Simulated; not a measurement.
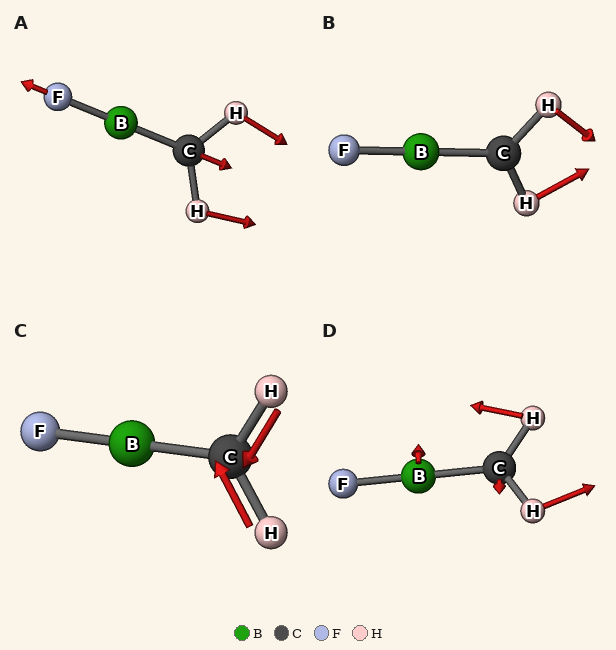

4 normal modes of one molecule or complex, as arrows. Harmonic vibrations computed with RKS PBE0-D4/def2-TZVP at a stationary point of the same level.

Match the panels to the wavenumbers 767 cm⁻¹, 940 cm⁻¹, 1332 cm⁻¹, 3181 cm⁻¹.

Answer. A: 940 cm⁻¹
B: 1332 cm⁻¹, H–C–H bending
C: 3181 cm⁻¹, in-phase stretching of 2 C–H bonds
D: 767 cm⁻¹, B–C–H bending

Time and hardware: the PBE0-D4/def2-TZVP vibrational analysis behind this (5 atoms in its input) took 24 s on 4 threads of Intel Xeon at 2.5 GHz. The host was shared, so the time is rough. The program was a development build.
